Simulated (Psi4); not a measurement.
# CsCl: excited-state calculation

CsCl, computed with TDDFT (SPW92)/def2-SVP, RKS, core potentials def2 (Psi4 1.11).

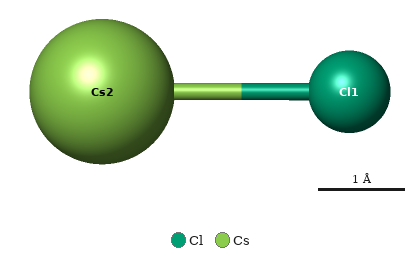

The structure as given in the input (ball-and-stick view, seen on its broad side; atoms are numbered from 1 in the order of the input). Sticks mark near contacts.

### Results in brief

| quantity | value |
| --- | --- |
| outcome | converged |
| total energy | −478.722870 hartree |
| basis functions | 42 |
| HOMO | −4.61 eV |
| LUMO | −1.65 eV |
| dipole moment | 9.06 D |
| lowest excitation | 2.94 eV |
| hardware | 1 thread of AMD EPYC (Zen 3), 24 GiB of memory available, shared host |
| wall time | 5.1 s |
| peak memory | 0.22 GiB |

### The input (clcs.py)
```python
import psi4

psi4.set_memory(1600000000)
psi4.set_num_threads(1)
psi4.core.set_output_file('clcs.out', False)

with open('clcs.xyz') as f:
    atoms = ''.join(f.readlines()[2:])
geom = psi4.geometry('0 1\n' + atoms + 'symmetry c1\nno_reorient\nno_com')

psi4.set_options({
    'basis': 'def2-SVP',
    'tdscf_states': 8,
    'tdscf_tda': False,
})

e_tot = psi4.energy("td-spw92", molecule=geom)
print(f'td-spw92 energy: {e_tot:.10f} Eh')
for k, v in sorted(psi4.core.scalar_variables().items()):
    print(f'{k:45s} {v:18.10f}')
```

### File clcs.xyz
```
2
ClCs
Cl     0.000000     0.000000     0.000000
Cs     0.000000     0.000000     2.906272
```

Command:
```bash
python clcs.py
```

### Log
```
=> Loading Basis Set <=

    Name: DEF2-SVP
    Role: ORBITAL
    Keyword: BASIS

    !!!  WARNING: ECP capability is in beta. Please check occupations closely.  !!!

         ---------------------------------------------------------
                                   SCF
                              RKS Reference
                        1 Threads,   1525 MiB Core
         ---------------------------------------------------------

  ==> Geometry <==

    Molecular point group: c1
    Full point group: C_inf_v

    Geometry (in Angstrom), charge = 0, multiplicity = 1:

       Center              X                  Y                   Z               Mass
    ------------   -----------------  -----------------  -----------------  -----------------
         CL           0.000000000000     0.000000000000     0.000000000000    34.968852682000
         CS           0.000000000000     0.000000000000     2.906272000000   132.905451961000

  Running in c1 symmetry.

  Rotational constants: A = ************  B =      0.01502  C =      0.01502 [cm^-1]
  Rotational constants: A = ************  B =    450.19626  C =    450.19626 [MHz]
  Nuclear repulsion =   27.858408721726665

  Charge       = 0
  Multiplicity = 1
  Electrons    = 26
  Nalpha       = 13
  Nbeta        = 13

  ==> Algorithm <==

  SCF Algorithm Type is DF.
  DIIS enabled.
  MOM disabled.
  Fractional occupation disabled.
  Guess Type is SAD.
  Energy threshold   = 1.00e-06
  Density threshold  = 1.00e-06
  Integral threshold = 1.00e-12

  ==> Primary Basis <==

  Basis Set: DEF2-SVP
    Blend: DEF2-SVP
    Number of shells: 18
    Number of basis functions: 42
    Number of Cartesian functions: 45
    Spherical Harmonics?: true
    Max angular momentum: 2

  Core potential: DEF2-SVP
    Number of shells: 4
    Number of ECP primitives: 10
    Number of ECP core electrons: 46
    Max angular momentum: 3

  ==> DFT Potential <==

   => LibXC <=

    Version 7.1.2

   => Composite Functional: SPW92 <=

    Slater exchange

    Deriv               =              1
    GGA                 =          FALSE
    Meta                =          FALSE

    Exchange Hybrid     =          FALSE
    MP2 Hybrid          =          FALSE

   => Exchange Functionals <=

    1.0000         XC_LDA_X

   => Correlation Functionals <=

    1.0000      XC_LDA_C_PW

   => LibXC Density Thresholds  <==

    XC_LDA_C_PW:  1.00E-15
    XC_LDA_X:  1.00E-15

   => Molecular Quadrature <=

    Radial Scheme          =       TREUTLER
    Pruning Scheme         =           NONE
    Nuclear Scheme         =       TREUTLER

    Blocking Scheme        =         OCTREE
    BS radius alpha        =              1
    Pruning alpha          =              1
    Radial Points          =             75
    Spherical Points       =            302
    Total Points           =          43436
    Total Blocks           =            460
    Max Points             =            253
    Max Functions          =             42
    Weights Tolerance      =       1.00E-15

   => Loading Basis Set <=

    Name: (DEF2-SVP AUX)
    Role: JKFIT
    Keyword: DF_BASIS_SCF

  ==> Integral Setup <==

  DFHelper Memory: AOs need 0.004 GiB; user supplied 1.107 GiB.
  SCF_SUBTYPE=INCORE selected. In-core MEM_DF algorithm will be used.
  Using in-core AOs.

  ==> MemDFJK: Density-Fitted J/K Matrices <==

    J tasked:                   Yes
    K tasked:                    No
    wK tasked:                   No
    Memory [MiB]:              1133
    Algorithm:                 Core
    Schwarz Cutoff:           1E-12
    Mask sparsity (%):       0.5669
    Fitting Condition:        1E-10

   => Auxiliary Basis Set <=

  Basis Set: (DEF2-SVP AUX)
    Blend: DEF2-UNIVERSAL-JKFIT
    Number of shells: 72
    Number of basis functions: 258
    Number of Cartesian functions: 326
    Spherical Harmonics?: true
    Max angular momentum: 5

  Cached 100.0% of DFT collocation blocks in 0.011 [GiB].

  Minimum eigenvalue in the overlap matrix is 3.0129627772E-02.
  Reciprocal condition number of the overlap matrix is 9.6201295964E-03.
    Using symmetric orthogonalization.

  ==> Pre-Iterations <==

  SCF Guess: Superposition of Atomic Densities via on-the-fly atomic UHF (no occupation information).

   -------------------------
    Irrep   Nso     Nmo
   -------------------------
     A         42      42
   -------------------------
    Total      42      42
   -------------------------

  ==> Iterations <==

                           Total Energy        Delta E     RMS |[F,P]|

   @DF-RKS iter SAD:  -478.19807874791314   -4.78198e+02   0.00000e+00
   @DF-RKS iter   1:  -478.62808203441210   -4.30003e-01   9.15907e-03 ADIIS/DIIS
   @DF-RKS iter   2:  -477.23237596208548    1.39571e+00   3.07811e-02 ADIIS/DIIS
   @DF-RKS iter   3:  -478.71783775298672   -1.48546e+00   2.29298e-03 ADIIS/DIIS
   @DF-RKS iter   4:  -478.72190347160614   -4.06572e-03   8.38952e-04 ADIIS/DIIS
   @DF-RKS iter   5:  -478.72281074361001   -9.07272e-04   2.02706e-04 ADIIS/DIIS
   @DF-RKS iter   6:  -478.72286671458926   -5.59710e-05   4.85842e-05 DIIS
   @DF-RKS iter   7:  -478.72286960910179   -2.89451e-06   3.85552e-06 DIIS
   @DF-RKS iter   8:  -478.72286962911625   -2.00145e-08   5.91988e-07 DIIS
  Energy and wave function converged.

  ==> Post-Iterations <==

   Electrons on quadrature grid:
      Ntotal   =   26.0000115893 ; deviation = 1.159e-05

    Orbital Energies [Eh]
    ---------------------

    Doubly Occupied:

       1A   -100.133905     2A     -8.994842     3A     -6.854544
       4A     -6.854125     5A     -6.854125     6A     -0.984212
       7A     -0.594424     8A     -0.495055     9A     -0.495055
      10A     -0.480418    11A     -0.172738    12A     -0.169522
      13A     -0.169522

    Virtual:

      14A     -0.060581    15A     -0.012355    16A     -0.012355
      17A     -0.008219    18A      0.009487    19A      0.009487
      20A      0.020818    21A      0.035054    22A      0.035054
      23A      0.056784    24A      0.127986    25A      0.127986
      26A      0.129021    27A      0.129021    28A      0.145123
      29A      0.238745    30A      0.238745    31A      0.320246
      32A      0.438031    33A      0.682185    34A      0.844597
      35A      0.844726    36A      0.852310    37A      0.852310
      38A      0.857259    39A      0.960349    40A      0.960349
      41A      1.147490    42A     19.818918

    Final Occupation by Irrep:
              A
    DOCC [    13 ]
    NA   [    13 ]
    NB   [    13 ]

  @DF-RKS Final Energy:  -478.72286962911625

   => Energetics <=

    Nuclear Repulsion Energy =             27.8584087217266649
    One-Electron Energy =                -726.3190312700720597
    Two-Electron Energy =                 249.6628066366987753
    DFT Exchange-Correlation Energy =     -29.9250537174695665
    Empirical Dispersion Energy =           0.0000000000000000
    VV10 Nonlocal Energy =                  0.0000000000000000
    Total Energy =                       -478.7228696291162464

Computation Completed

Properties will be evaluated at   0.000000,   0.000000,   0.000000 [a0]

Properties computed using the SCF density matrix

 Multipole Moments:

 ------------------------------------------------------------------------------------
     Multipole            Electronic (a.u.)      Nuclear  (a.u.)        Total (a.u.)
 ------------------------------------------------------------------------------------

 L = 1.  Multiply by 2.5417464519 to convert [e a0] to [Debye]
 Dipole X            :          0.0000000            0.0000000            0.0000000
 Dipole Y            :         -0.0000000            0.0000000           -0.0000000
 Dipole Z            :        -45.8653037           49.4285231            3.5632194
 Magnitude           :                                                    3.5632194

 ------------------------------------------------------------------------------------

	total time  =          1 seconds =       0.02 minutes

******************************************************************************************
**********                               WARNING                                **********
**********       The names of excited state variables changed between 1.5       **********
**********     and 1.6. For a quick solution, remove the symmetry specifier     **********
**********   from the variable name. For full details, see 'Notes on Psivars'   **********
**********                        in the documentation.                         **********
******************************************************************************************

         ---------------------------------------------------------
                         TDSCF excitation energies
         ---------------------------------------------------------

  ==> Options <==

     Residual threshold  : 1.0000e-04
     Initial guess       : denominators
     Reference           : RHF
     Solver type         : RPA (Hamiltonian)

  ==> Requested Excitations <==

      8 singlet states with A symmetry

  ==> Seeking the lowest 8 singlet states with A symmetry

                        Generalized Hamiltonian Solver

  ==> Options <==

    Max number of iterations        = 60
    Eigenvector tolerance           = 1.0000e-04
    Max number of expansion vectors = 1600

  => Iterations <=
                              Max[D[value]]     Max[|R|]   # vectors
  HamiltonianSolver iter   1:   1.58008e-01  5.14845e-02     32
  HamiltonianSolver iter   2:   1.13212e-03  9.71497e-03     39
  HamiltonianSolver iter   3:   2.21873e-05  1.54027e-03     53
  HamiltonianSolver iter   4:   4.14590e-07  1.53969e-04     67
  HamiltonianSolver iter   5:   4.40376e-09  8.74363e-05     73      Converged

******************************************************************************************
**********                               WARNING                                **********
**********  Length-gauge rotatory strengths are **NOT** gauge-origin invariant  **********
******************************************************************************************

                                    Excitation Energy         Total Energy        Oscillator Strength             Rotatory Strength
     #   Sym: GS->ES (Trans)        au              eV              au          au (length)    au (velocity)    au (length)    au (velocity)
    ---- -------------------- --------------- --------------- --------------- --------------- --------------- --------------- ---------------
     1        A->A (1 A)       0.10820         2.94434        -478.61467       0.0056          0.0108         -0.0000         -0.0000
     2        A->A (1 A)       0.10820         2.94434        -478.61467       0.0056          0.0107          0.0000          0.0000
     3        A->A (1 A)       0.11562         3.14613        -478.60725       0.0581          0.0415         -0.0000         -0.0000
     4        A->A (1 A)       0.15417         4.19526        -478.56870       0.0286          0.0028         -0.0000         -0.0000
     5        A->A (1 A)       0.15530         4.22585        -478.56757       0.0000          0.0000          0.0000         -0.0000
     6        A->A (1 A)       0.15530         4.22586        -478.56757       0.0000          0.0000         -0.0000          0.0000
     7        A->A (1 A)       0.15717         4.27673        -478.56570       0.0000          0.0000         -0.0000         -0.0000
     8        A->A (1 A)       0.15777         4.29324        -478.56510       0.0215          0.0111         -0.0000         -0.0000

Contributing excitations and de-excitations
Only contributions with abs(coeff) > 1.00e-01 will be printed:

Excited State    1 (1 A):   0.10820 au   421.09 nm f = 0.0056
  Sums of squares: Xssq =  1.000102e+00; Yssq =  1.023659e-04; Xssq - Yssq =  1.000000e+00
     12a  ->  14a     0.970554 (94.197%)
     13a  ->  14a    -0.239593 ( 5.740%)

Excited State    2 (1 A):   0.10820 au   421.09 nm f = 0.0056
  Sums of squares: Xssq =  1.000102e+00; Yssq =  1.023726e-04; Xssq - Yssq =  1.000000e+00
     12a  ->  14a     0.239593 ( 5.740%)
     13a  ->  14a     0.970554 (94.197%)

Excited State    3 (1 A):   0.11562 au   394.09 nm f = 0.0581
  Sums of squares: Xssq =  1.001621e+00; Yssq =  1.620678e-03; Xssq - Yssq =  1.000000e+00
     11a  ->  14a    -0.993439 (98.692%)

Excited State    4 (1 A):   0.15417 au   295.53 nm f = 0.0286
  Sums of squares: Xssq =  1.000178e+00; Yssq =  1.778673e-04; Xssq - Yssq =  1.000000e+00
     11a  ->  17a    -0.101657 ( 1.033%)
     12a  ->  15a    -0.679894 (46.226%)
     12a  ->  16a     0.179309 ( 3.215%)
     13a  ->  15a     0.179309 ( 3.215%)
     13a  ->  16a     0.679894 (46.226%)

Excited State    5 (1 A):   0.15530 au   293.39 nm f = 0.0000
  Sums of squares: Xssq =  1.000042e+00; Yssq =  4.161442e-05; Xssq - Yssq =  1.000000e+00
     12a  ->  15a     0.177659 ( 3.156%)
     12a  ->  16a    -0.684351 (46.834%)
     13a  ->  15a     0.684351 (46.834%)
     13a  ->  16a     0.177659 ( 3.156%)

Excited State    6 (1 A):   0.15530 au   293.39 nm f = 0.0000
  Sums of squares: Xssq =  1.000042e+00; Yssq =  4.161345e-05; Xssq - Yssq =  1.000000e+00
     12a  ->  15a     0.684351 (46.834%)
     12a  ->  16a     0.177659 ( 3.156%)
     13a  ->  15a    -0.177659 ( 3.156%)
     13a  ->  16a     0.684351 (46.834%)

Excited State    7 (1 A):   0.15717 au   289.90 nm f = 0.0000
  Sums of squares: Xssq =  1.000000e+00; Yssq =  1.181467e-22; Xssq - Yssq =  1.000000e+00
     12a  ->  15a     0.180320 ( 3.252%)
     12a  ->  16a     0.683729 (46.748%)
     13a  ->  15a     0.683729 (46.748%)
     13a  ->  16a    -0.180320 ( 3.252%)

Excited State    8 (1 A):   0.15777 au   288.79 nm f = 0.0215
  Sums of squares: Xssq =  1.000162e+00; Yssq =  1.620660e-04; Xssq - Yssq =  1.000000e+00
     11a  ->  15a    -0.942935 (88.913%)
     12a  ->  17a    -0.322250 (10.384%)

******************************************************************************************
**********                               WARNING                                **********
**********       The names of excited state variables changed between 1.5       **********
**********     and 1.6. For a quick solution, remove the symmetry specifier     **********
**********   from the variable name. For full details, see 'Notes on Psivars'   **********
**********                        in the documentation.                         **********
******************************************************************************************
```

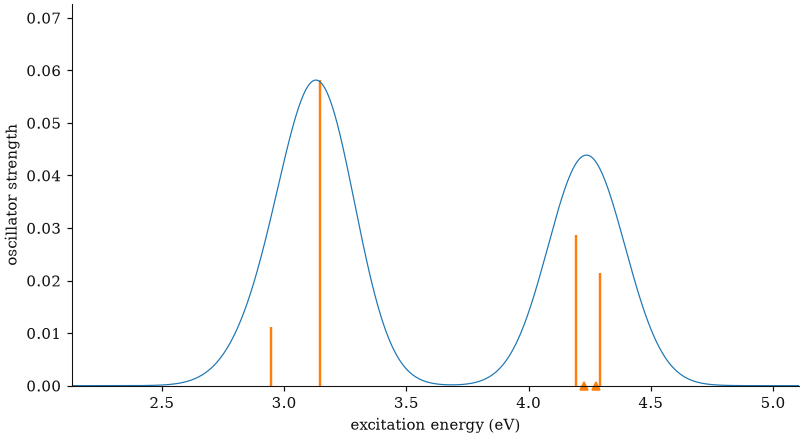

Computed excitations as sticks (degenerate states added up, dark ones marked on the axis), with a Gaussian envelope of 0.35 eV full width at half maximum, scaled to the tallest. Of the 8 states the lowest lies at 2.94 eV (f = 0.006); the strongest line is at 3.15 eV, or 394 nm (f = 0.058).

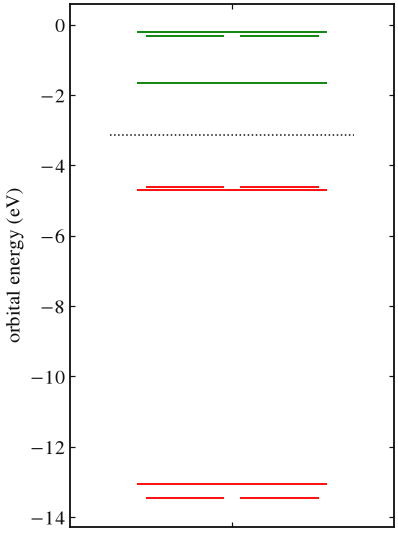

Orbital energies near the frontier; the dotted line parts filled from empty levels, and levels within 0.02 eV of each other stand side by side. Highest filled −4.61 eV, lowest empty −1.65 eV, 2.96 eV apart.
